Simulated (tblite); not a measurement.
## Geometry relaxation, with input and output: C3H7NOSi (part 1 of 2)

C3H7NOSi, computed with GFN2-xTB geometry optimisation, gas phase (tblite 0.8.0).

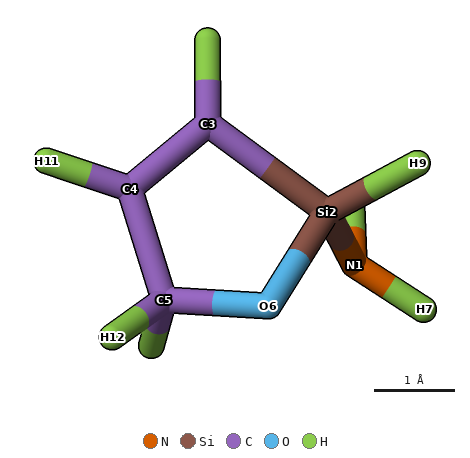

**Figure 1.** The structure as given in the input (stick view, seen at a tilt; atoms are numbered from 1 in the order of the input).

Input file
```
{"job": {"kind": "relax", "xc": "GFN2-xTB", "basis": "xTB"}, "charge": 0, "multiplicity": 1}
N      2.022600    -0.109200    -0.557700
Si     0.796300     0.376700     0.610100
C     -0.681600     1.188900    -0.164600
C     -1.541800     0.194500    -0.323300
C     -1.045600    -1.110600     0.162700
O     -0.150300    -0.980500     1.194700
H      2.863200    -0.505700    -0.104700
H      2.262700     0.626900    -1.256400
H      1.278200     1.130300     1.758700
H     -0.759800     2.224600    -0.402500
H     -2.543200     0.342200    -0.762100
H     -1.915300    -1.736100     0.531800
H     -0.589600    -1.641400    -0.704500
```

The first line tells a small driver script what to run in tblite; the rest is the geometry in Å.

Hardware: 1 CPU thread, shared host.

Command:
```bash
OMP_NUM_THREADS=1 python <driver script> task.json out
```

What the program printed
```
step      E/eV     max force
  0    -509.07024    2.882
  1    -509.32062    1.717
  2    -509.41191    0.763
  3    -509.44556    0.633
  4    -509.47580    0.509
  5    -509.49530    0.426
  6    -509.51844    0.368
  7    -509.54049    0.342
  8    -509.55617    0.333
  9    -509.56781    0.374
 10    -509.57659    0.327
 11    -509.58560    0.217
 12    -509.59529    0.262
 13    -509.60487    0.259
 14    -509.61328    0.208
 15    -509.62103    0.237
 16    -509.63003    0.259
 17    -509.63964    0.265
 18    -509.64778    0.264
 19    -509.65456    0.231
 20    -509.66139    0.231
 21    -509.66914    0.261
 22    -509.67764    0.274
 23    -509.68610    0.218
 24    -509.69406    0.245
 25    -509.70180    0.247
 26    -509.71058    0.285
 27    -509.72053    0.319
 28    -509.72563    0.257
 29    -509.73014    0.252
 30    -509.73191    0.454
 31    -509.73486    0.097
 32    -509.73585    0.078
 33    -509.73693    0.068
 34    -509.73778    0.086
 35    -509.73894    0.087
 36    -509.74019    0.093
 37    -509.74151    0.095
 38    -509.74275    0.087
 39    -509.74387    0.099
 40    -509.74476    0.080
 41    -509.74549    0.083
 42    -509.74622    0.072
 43    -509.74721    0.123
 44    -509.74863    0.151
 45    -509.75028    0.112
 46    -509.75154    0.093
 47    -509.75234    0.119
 48    -509.75308    0.087
 49    -509.75411    0.069
 50    -509.75487    0.047
 51    -509.75529    0.045
 52    -509.75552    0.047
 53    -509.75578    0.049
 54    -509.75625    0.056
 55    -509.75697    0.059
 56    -509.75769    0.045
 57    -509.75814    0.049
 58    -509.75841    0.042
 59    -509.75865    0.039
 60    -509.75890    0.046
 61    -509.75911    0.041
 62    -509.75927    0.043
 63    -509.75943    0.036
 64    -509.75963    0.034
 65    -509.75985    0.026
 66    -509.75998    0.027
 67    -509.76007    0.027
 68    -509.76018    0.030
 69    -509.76036    0.037
 70    -509.76070    0.053
 71    -509.76121    0.077
 72    -509.76175    0.074
 73    -509.76219    0.058
 74    -509.76244    0.039
 75    -509.76257    0.052
 76    -509.76275    0.064
 77    -509.76298    0.040
 78    -509.76341    0.044
 79    -509.76350    0.034
 80    -509.76355    0.017
 81    -509.76358    0.019
 82    -509.76360    0.021
 83    -509.76363    0.016
 84    -509.76365    0.013
 85    -509.76366    0.011
 86    -509.76367    0.008
```

Trajectory as extended XYZ (Å, eV, eV/Å), 36 of the 87 frames kept, from step=0 to step=86
```
13
Properties=species:S:1:pos:R:3:forces:R:3 step=0 energy=-509.07024
N     2.0226   -0.1092   -0.5577    0.1360   0.6530   0.2650
Si    0.7963    0.3767    0.6101    0.3730  -0.9820   1.0440
C    -0.6816    1.1889   -0.1646    0.4770  -0.3860  -0.0180
C    -1.5418    0.1945   -0.3233   -0.9420   1.3280  -0.6460
C    -1.0456   -1.1106    0.1627   -1.9940  -1.7870  -0.2310
O    -0.1503   -0.9805    1.1947    1.9910   1.8880  -0.8820
H     2.8632   -0.5057   -0.1047   -0.6400   0.4450  -0.6820
H     2.2627    0.6269   -1.2564   -0.0450  -0.9950   0.9040
H     1.2782    1.1303    1.7587    0.0550  -0.2120   0.1800
H    -0.7598    2.2246   -0.4025   -0.4380   0.1680  -0.2460
H    -2.5432    0.3422   -0.7621    0.5440  -0.4630   0.2610
H    -1.9153   -1.7361    0.5318    0.7120   0.3480  -0.2930
H    -0.5896   -1.6414   -0.7045   -0.2280  -0.0050   0.3440
13
Properties=species:S:1:pos:R:3:forces:R:3 step=2 energy=-509.41191
N     2.0182   -0.0925   -0.5413   -0.3610   0.0420   0.4050
Si    0.8084    0.3477    0.6399    0.2650   0.3840   0.0900
C    -0.6646    1.1823   -0.1670    0.1510  -0.1190  -0.1190
C    -1.5593    0.2196   -0.3349    0.3180   0.0270   0.1100
C    -1.0885   -1.1382    0.1528    0.2910   0.6890  -0.1500
O    -0.0967   -0.9264    1.1559   -0.0070  -0.1300  -0.7040
H     2.8467   -0.4930   -0.1264    0.0750  -0.0020  -0.2150
H     2.2636    0.6007   -1.2324    0.0720  -0.0720   0.0920
H     1.2811    1.1233    1.7674    0.1050  -0.1380   0.3190
H    -0.7740    2.2253   -0.4102   -0.2170  -0.1460  -0.1360
H    -2.5368    0.3296   -0.7587   -0.2620  -0.0950  -0.1230
H    -1.9030   -1.7343    0.5301   -0.1550  -0.2750   0.3370
H    -0.5996   -1.6437   -0.6929   -0.2760  -0.1670   0.0950
13
Properties=species:S:1:pos:R:3:forces:R:3 step=5 energy=-509.49530
N     2.0023   -0.0826   -0.5121    0.2180   0.0260  -0.1080
Si    0.8246    0.3799    0.6601   -0.2230   0.1390   0.0130
C    -0.6457    1.1797   -0.1797   -0.0680   0.2790  -0.0850
C    -1.5524    0.2317   -0.3378   -0.2870  -0.1640  -0.1530
C    -1.0943   -1.1123    0.1426   -0.0730  -0.3450   0.0210
O    -0.0736   -0.9253    1.0919    0.2160  -0.1150   0.1640
H     2.8471   -0.4926   -0.1516    0.0960  -0.1890   0.0480
H     2.2669    0.5855   -1.2157   -0.0450   0.1300  -0.0960
H     1.2941    1.1098    1.8082    0.1030  -0.0330   0.4120
H    -0.7983    2.2129   -0.4271   -0.0590   0.0420  -0.1520
H    -2.5465    0.3174   -0.7647    0.2060   0.0430   0.0260
H    -1.8974   -1.7430    0.5554    0.1980   0.2820   0.1150
H    -0.6311   -1.6606   -0.6870   -0.2790  -0.0940  -0.2050
13
Properties=species:S:1:pos:R:3:forces:R:3 step=7 energy=-509.54049
N     2.0071   -0.0732   -0.4976    0.1270   0.2040   0.0220
Si    0.8214    0.4178    0.6742    0.1170  -0.3210   0.0080
C    -0.6473    1.1872   -0.1968   -0.1600   0.0690   0.0580
C    -1.5526    0.2327   -0.3464   -0.0480  -0.2310  -0.0110
C    -1.0970   -1.1127    0.1376    0.1590  -0.1800   0.0290
O    -0.0451   -0.9378    1.0562    0.1860   0.2030   0.1480
H     2.8552   -0.5083   -0.1656   -0.0910  -0.0830   0.0780
H     2.2659    0.5867   -1.2124   -0.0170   0.1150  -0.0660
H     1.3112    1.0957    1.8705   -0.0990  -0.1730   0.0050
H    -0.8213    2.2105   -0.4533   -0.0200   0.1950  -0.1690
H    -2.5433    0.3129   -0.7702    0.0820   0.0660  -0.0580
H    -1.8807   -1.7289    0.5865   -0.0450   0.1920   0.1680
H    -0.6776   -1.6819   -0.7005   -0.1910  -0.0560  -0.2140
13
Properties=species:S:1:pos:R:3:forces:R:3 step=10 energy=-509.57659
N     2.0243   -0.0439   -0.4849    0.0100   0.1570   0.0170
Si    0.8285    0.4268    0.6810    0.0090   0.0360  -0.0860
C    -0.6619    1.1955   -0.2006    0.1290  -0.0280   0.1290
C    -1.5478    0.2190   -0.3520    0.1150   0.1020   0.0370
C    -1.0825   -1.1250    0.1391   -0.0390   0.1230   0.0270
O    -0.0143   -0.9389    1.0408   -0.0870  -0.0900  -0.0950
H     2.8519   -0.5282   -0.1685   -0.0930   0.0480  -0.0030
H     2.2658    0.6018   -1.2173    0.1040   0.0790  -0.0070
H     1.3110    1.0629    1.9156   -0.1690  -0.2050  -0.1910
H    -0.8410    2.2206   -0.4901    0.0200  -0.1700  -0.0070
H    -2.5341    0.3136   -0.7823    0.0490  -0.0790  -0.0590
H    -1.8715   -1.6981    0.6311   -0.0240   0.0530   0.1210
H    -0.7328   -1.7054   -0.7296   -0.0250  -0.0230   0.1170
13
Properties=species:S:1:pos:R:3:forces:R:3 step=12 energy=-509.59529
N     2.0362   -0.0110   -0.4772    0.0530   0.0250  -0.1280
Si    0.8344    0.4260    0.6768   -0.2130   0.1040  -0.0820
C    -0.6593    1.1987   -0.1896    0.0730  -0.0030  -0.0490
C    -1.5375    0.2177   -0.3520   -0.0370   0.1010  -0.0090
C    -1.0784   -1.1248    0.1427   -0.2420   0.0320   0.0290
O    -0.0022   -0.9420    1.0269   -0.0200  -0.2010  -0.0860
H     2.8394   -0.5342   -0.1691    0.0170   0.0440  -0.0330
H     2.2757    0.6182   -1.2212    0.1580   0.1130  -0.0250
H     1.2933    1.0250    1.9196   -0.0470  -0.0530   0.0550
H    -0.8486    2.2133   -0.5111    0.0780  -0.1570   0.0820
H    -2.5226    0.3074   -0.7944    0.1390  -0.0740  -0.0130
H    -1.8699   -1.6744    0.6662    0.0460   0.0570  -0.0010
H    -0.7650   -1.7195   -0.7354   -0.0050   0.0120   0.2620
13
Properties=species:S:1:pos:R:3:forces:R:3 step=15 energy=-509.62103
N     2.0582    0.0471   -0.4758   -0.0080  -0.0280  -0.0980
Si    0.8284    0.4317    0.6653    0.1190  -0.1470   0.0500
C    -0.6513    1.2010   -0.1855   -0.0980  -0.0710  -0.1620
C    -1.5259    0.2211   -0.3524   -0.1060  -0.1250  -0.0010
C    -1.0950   -1.1185    0.1525    0.0230  -0.0770   0.0860
O     0.0228   -0.9662    0.9838    0.0640   0.0140  -0.0100
H     2.8220   -0.5375   -0.1795    0.0440   0.0860  -0.0780
H     2.3144    0.6593   -1.2278    0.1520   0.1110   0.0440
H     1.2620    0.9568    1.9452    0.0080   0.0480   0.1110
H    -0.8532    2.1918   -0.5392    0.1110   0.2050   0.0430
H    -2.4930    0.2901   -0.8200   -0.1010   0.0490  -0.0920
H    -1.8675   -1.6312    0.7284   -0.1510  -0.0110   0.0010
H    -0.8262   -1.7449   -0.7129   -0.0570  -0.0540   0.1050
13
Properties=species:S:1:pos:R:3:forces:R:3 step=17 energy=-509.63964
N     2.0759    0.0897   -0.4873   -0.0710  -0.0280   0.0000
Si    0.8300    0.4268    0.6587    0.2100  -0.0570   0.0340
C    -0.6517    1.1958   -0.1988    0.0260  -0.0840  -0.0130
C    -1.5276    0.2153   -0.3535   -0.0040  -0.0600  -0.0290
C    -1.1114   -1.1200    0.1694    0.1620  -0.0260   0.0520
O     0.0466   -0.9895    0.9473   -0.0220   0.1140   0.0660
H     2.8135   -0.5305   -0.1963    0.0640   0.0880  -0.1000
H     2.3629    0.7049   -1.2283    0.0660   0.0830   0.1670
H     1.2374    0.9071    1.9768   -0.0100   0.0250  -0.0960
H    -0.8440    2.1897   -0.5545    0.0980   0.1130   0.0260
H    -2.4772    0.2793   -0.8491   -0.2460   0.0500  -0.0860
H    -1.8790   -1.5973    0.7772   -0.1770  -0.0360   0.0830
H    -0.8799   -1.7706   -0.6794   -0.0960  -0.1820  -0.1030
13
Properties=species:S:1:pos:R:3:forces:R:3 step=20 energy=-509.66139
N     2.0821    0.1091   -0.5108    0.0360  -0.0650  -0.0190
Si    0.8428    0.4125    0.6503   -0.1320   0.0880  -0.0760
C    -0.6482    1.1805   -0.2137    0.0560   0.0100   0.0690
C    -1.5369    0.2063   -0.3606    0.0530   0.0510  -0.0960
C    -1.1213   -1.1286    0.1884   -0.1390  -0.0060  -0.1240
O     0.0534   -0.9988    0.9382   -0.1080   0.0280   0.0480
H     2.8209   -0.5087   -0.2212    0.1060  -0.0250  -0.0420
H     2.4140    0.7567   -1.2054   -0.0570   0.1300   0.1820
H     1.2180    0.8835    1.9808    0.0540   0.0440  -0.0920
H    -0.8118    2.1956   -0.5483    0.0350  -0.2060   0.0140
H    -2.4884    0.2770   -0.8753    0.0750  -0.0190   0.1450
H    -1.9086   -1.5773    0.8101    0.1160   0.0740   0.0210
H    -0.9204   -1.8076   -0.6501   -0.0960  -0.1040  -0.0290
13
Properties=species:S:1:pos:R:3:forces:R:3 step=22 energy=-509.67764
N     2.0854    0.1107   -0.5287    0.1160  -0.0420  -0.0190
Si    0.8463    0.4056    0.6381   -0.1180  -0.0970  -0.0240
C    -0.6414    1.1679   -0.2167   -0.0510   0.0080  -0.0290
C    -1.5377    0.2019   -0.3740    0.0110  -0.0400  -0.0280
C    -1.1331   -1.1349    0.1900   -0.1630  -0.0300  -0.0880
O     0.0425   -0.9963    0.9433   -0.1080  -0.0620  -0.1280
H     2.8388   -0.4934   -0.2427    0.0350  -0.0540   0.0000
H     2.4409    0.8035   -1.1673   -0.1090   0.1220   0.1510
H     1.2112    0.8786    1.9658    0.0970   0.0770  -0.0050
H    -0.7829    2.1856   -0.5392   -0.0580  -0.0860  -0.0720
H    -2.4982    0.2771   -0.8792    0.2130  -0.0050   0.1730
H    -1.9238   -1.5619    0.8304    0.1900   0.1270  -0.0700
H    -0.9525   -1.8438   -0.6375   -0.0540   0.0820   0.1390
13
Properties=species:S:1:pos:R:3:forces:R:3 step=25 energy=-509.70180
N     2.1094    0.1385   -0.5422   -0.0210   0.0250   0.0950
Si    0.8483    0.3893    0.6226    0.1010  -0.1830   0.0480
C    -0.6338    1.1509   -0.2281    0.0230  -0.0190  -0.0720
C    -1.5298    0.1892   -0.3946   -0.0040  -0.0350   0.0860
C    -1.1634   -1.1414    0.1874    0.1580   0.0110   0.1010
O     0.0381   -1.0130    0.9013    0.1250  -0.1950  -0.0870
H     2.8601   -0.4834   -0.2829   -0.0290   0.0060  -0.0080
H     2.4786    0.8986   -1.0925   -0.0740   0.0200   0.1430
H     1.2052    0.8466    1.9670    0.0460   0.0350  -0.1260
H    -0.7633    2.1604   -0.5610   -0.1050   0.1100  -0.1260
H    -2.4848    0.2706   -0.8819   -0.1420   0.0670  -0.0770
H    -1.9239   -1.5048    0.8886   -0.0790   0.0470  -0.0330
H    -1.0451   -1.9012   -0.6015    0.0000   0.1120   0.0540
13
Properties=species:S:1:pos:R:3:forces:R:3 step=27 energy=-509.72053
N     2.1324    0.1716   -0.5407   -0.0750   0.1200   0.0410
Si    0.8558    0.3615    0.6162   -0.0190   0.0300  -0.0620
C    -0.6239    1.1371   -0.2483    0.0830  -0.0090  -0.0050
C    -1.5248    0.1774   -0.4047   -0.0270   0.1140   0.0400
C    -1.1824   -1.1462    0.1946    0.1800   0.0690   0.1270
O     0.0555   -1.0522    0.8410    0.2410  -0.1960   0.0740
H     2.8720   -0.4766   -0.3211    0.0190   0.0280  -0.0140
H     2.5053    0.9828   -1.0144   -0.0380  -0.1310   0.1680
H     1.2054    0.8148    1.9687   -0.0060  -0.0050  -0.1650
H    -0.7640    2.1449   -0.5998   -0.0090  -0.0590  -0.0340
H    -2.4775    0.2678   -0.8919   -0.1980   0.0540  -0.1040
H    -1.9236   -1.4441    0.9415   -0.1490  -0.0080   0.0610
H    -1.1346   -1.9384   -0.5590    0.0000  -0.0080  -0.1260
13
Properties=species:S:1:pos:R:3:forces:R:3 step=29 energy=-509.73014
N     2.1433    0.1906   -0.5327   -0.0920  -0.1120   0.0270
Si    0.8593    0.3360    0.6104   -0.1560   0.1370  -0.1190
C    -0.6124    1.1272   -0.2639   -0.0340  -0.0270   0.0140
C    -1.5245    0.1749   -0.4076   -0.0420   0.0620   0.0110
C    -1.1859   -1.1478    0.2045   -0.0060   0.1110  -0.0060
O     0.0767   -1.0921    0.8015    0.1690  -0.0110   0.1060
H     2.8806   -0.4686   -0.3472    0.0480   0.0070   0.0010
H     2.5109    1.0290   -0.9427    0.1260   0.0910  -0.0120
H     1.2126    0.8047    1.9504   -0.0310   0.0010  -0.0220
H    -0.7691    2.1312   -0.6289    0.1140  -0.1210   0.0370
H    -2.4837    0.2717   -0.8968    0.0170   0.0040   0.0240
H    -1.9255   -1.4046    0.9672   -0.0930  -0.0400   0.1690
H    -1.1867   -1.9517   -0.5318   -0.0170  -0.1020  -0.2300
13
Properties=species:S:1:pos:R:3:forces:R:3 step=32 energy=-509.73585
N     2.1436    0.1941   -0.5391    0.0030  -0.0340  -0.0060
Si    0.8562    0.3376    0.6026   -0.0240   0.0210  -0.0200
C    -0.6134    1.1231   -0.2640   -0.0360  -0.0160  -0.0090
C    -1.5271    0.1739   -0.4086   -0.0370  -0.0190   0.0400
C    -1.1885   -1.1489    0.2071   -0.0290  -0.0270   0.0100
O     0.0781   -1.0928    0.8063    0.0070   0.0040  -0.0270
H     2.8842   -0.4631   -0.3514   -0.0120   0.0170   0.0080
H     2.5226    1.0381   -0.9344    0.0510   0.0040   0.0310
H     1.2067    0.8011    1.9449   -0.0160   0.0220  -0.0140
H    -0.7563    2.1263   -0.6253    0.0490  -0.0140  -0.0230
H    -2.4851    0.2718   -0.8991    0.0090  -0.0010   0.0280
H    -1.9312   -1.4013    0.9766    0.0360  -0.0170   0.0300
H    -1.1943   -1.9594   -0.5332   -0.0010   0.0610  -0.0480
13
Properties=species:S:1:pos:R:3:forces:R:3 step=34 energy=-509.73778
N     2.1465    0.1977   -0.5420    0.0220  -0.0030  -0.0220
Si    0.8540    0.3307    0.5952    0.0260  -0.0200  -0.0020
C    -0.6134    1.1161   -0.2694   -0.0130  -0.0040   0.0000
C    -1.5311    0.1704   -0.4068   -0.0100   0.0050   0.0270
C    -1.1933   -1.1518    0.2105   -0.0010   0.0060   0.0040
O     0.0818   -1.1036    0.7964   -0.0500   0.0410  -0.0560
H     2.8903   -0.4572   -0.3601   -0.0230  -0.0120   0.0250
H     2.5309    1.0549   -0.9028    0.0510   0.0070   0.0030
H     1.2068    0.8029    1.9325   -0.0240   0.0220   0.0250
H    -0.7469    2.1189   -0.6328    0.0180   0.0080  -0.0370
H    -2.4880    0.2738   -0.8965   -0.0210  -0.0220   0.0260
H    -1.9311   -1.3913    0.9878    0.0370  -0.0550   0.0410
H    -1.2108   -1.9609   -0.5297   -0.0110   0.0270  -0.0350
13
Properties=species:S:1:pos:R:3:forces:R:3 step=37 energy=-509.74151
N     2.1543    0.2101   -0.5462    0.0140  -0.0080   0.0100
Si    0.8542    0.3265    0.5850    0.0180  -0.0140   0.0070
C    -0.6159    1.1081   -0.2770    0.0330   0.0290   0.0050
C    -1.5411    0.1679   -0.3963    0.0010   0.0580  -0.0210
C    -1.2032   -1.1546    0.2169    0.0430   0.0490  -0.0140
O     0.0881   -1.1135    0.7635    0.0160  -0.0170   0.0240
H     2.8900   -0.4537   -0.3669   -0.0080  -0.0530   0.0270
H     2.5587    1.0749   -0.8629    0.0450   0.0430  -0.0180
H     1.1974    0.8001    1.9281   -0.0380  -0.0030  -0.0190
H    -0.7325    2.1068   -0.6567   -0.0350   0.0060  -0.0260
H    -2.4938    0.2693   -0.8906   -0.0930  -0.0020   0.0200
H    -1.9177   -1.3874    1.0190    0.0420  -0.0740  -0.0350
H    -1.2430   -1.9540   -0.5335   -0.0380  -0.0140   0.0400
13
Properties=species:S:1:pos:R:3:forces:R:3 step=39 energy=-509.74387
N     2.1586    0.2142   -0.5452    0.0240  -0.0030   0.0190
Si    0.8557    0.3274    0.5828   -0.0280   0.0260  -0.0300
C    -0.6165    1.1093   -0.2789   -0.0100   0.0240  -0.0240
C    -1.5474    0.1730   -0.3891   -0.0110   0.0110  -0.0200
C    -1.2037   -1.1511    0.2181    0.0070   0.0090  -0.0200
O     0.0929   -1.1152    0.7475    0.0760  -0.0240   0.0580
H     2.8844   -0.4596   -0.3623    0.0050  -0.0430   0.0090
H     2.5747    1.0767   -0.8548    0.0300   0.0160   0.0030
H     1.1888    0.8003    1.9296   -0.0320  -0.0080  -0.0330
H    -0.7315    2.1032   -0.6724   -0.0250   0.0130   0.0040
H    -2.5032    0.2653   -0.8836   -0.0240   0.0340   0.0550
H    -1.9026   -1.3994    1.0295    0.0100  -0.0220  -0.0540
H    -1.2546   -1.9437   -0.5389   -0.0240  -0.0320   0.0330
13
Properties=species:S:1:pos:R:3:forces:R:3 step=42 energy=-509.74622
N     2.1641    0.2114   -0.5433    0.0300   0.0290   0.0110
Si    0.8540    0.3298    0.5759    0.0080   0.0200  -0.0330
C    -0.6198    1.1124   -0.2830   -0.0100  -0.0140  -0.0370
C    -1.5534    0.1774   -0.3844    0.0200  -0.0340   0.0240
C    -1.1994   -1.1487    0.2160   -0.0040  -0.0380   0.0050
O     0.0992   -1.1160    0.7477   -0.0300   0.0330  -0.0560
H     2.8826   -0.4698   -0.3546   -0.0060  -0.0030  -0.0060
H     2.5865    1.0748   -0.8457    0.0280  -0.0470   0.0180
H     1.1805    0.8087    1.9206   -0.0210   0.0080  -0.0020
H    -0.7330    2.1043   -0.6812   -0.0340   0.0250   0.0180
H    -2.5171    0.2693   -0.8660    0.0260   0.0260   0.0620
H    -1.8907   -1.4163    1.0250   -0.0490   0.0280   0.0060
H    -1.2579   -1.9367   -0.5447    0.0420  -0.0350  -0.0080
```

Cost: the GFN2-xTB geometry optimisation behind this (13 atoms in its input) took 0.74 s (wall time) on one thread of Arm Neoverse N1, with a peak memory of 0.18 GiB. The machine was shared, so the time is rough.
